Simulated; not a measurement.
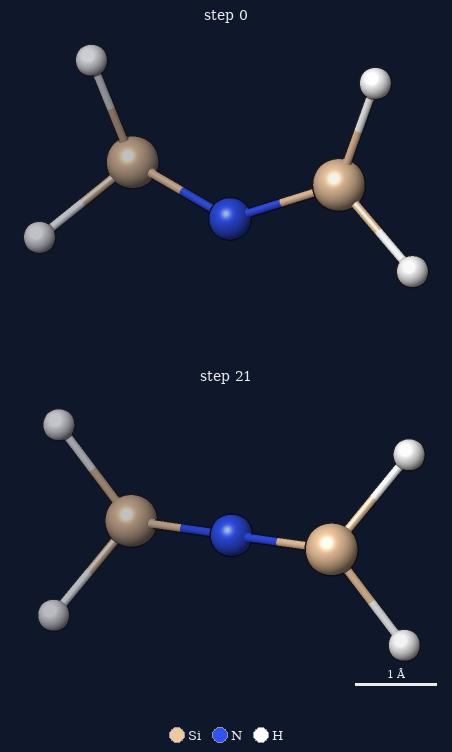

The structure of Si₂NH₄ (charge −1) before (top) and after (bottom) a relaxation, at one scale.

A ball-and-stick model, seen at a tilt.

All numbers below come from RKS PBE0-D4/def2-TZVPD. Settings: force threshold 0.005 eV/Å; at most 200 steps.

What changed between the two?

Answer. Over 20 accepted moves (21 points after the start) the energy falls by 22.8 kJ/mol. The largest force component goes from 0.57 to 0.0042 eV/Å. The line search rejected the trial step at point 20 of the run, counted from 0. The largest move after the best rigid fit is that of the N atom, 0.58 Å. Largest moves by element: N 0.58 Å, H 0.48 Å, Si 0.47 Å. Near-neighbour distances that change, for instance: N–Si 1.725 → 1.641 Å, H–Si 1.474 → 1.515 Å, N–Si 1.609 → 1.641 Å, H–Si 1.496 → 1.515 Å. Bond angles that change, for instance: Si–N–Si 139.5° → 179.8°, N–Si–H 133.1° → 114.7°, N–Si–H 102.1° → 114.7°.

Time and hardware: the PBE0-D4/def2-TZVPD relaxation behind this (7 atoms in its input) took 71 s (wall time) on 2 threads of Arm Neoverse V2. Launch command: `dft run in.yaml --threads 2 --pin off --events-out ev --progress --plain --max-ram 4352MiB`. The host was shared, and the program was a development build.
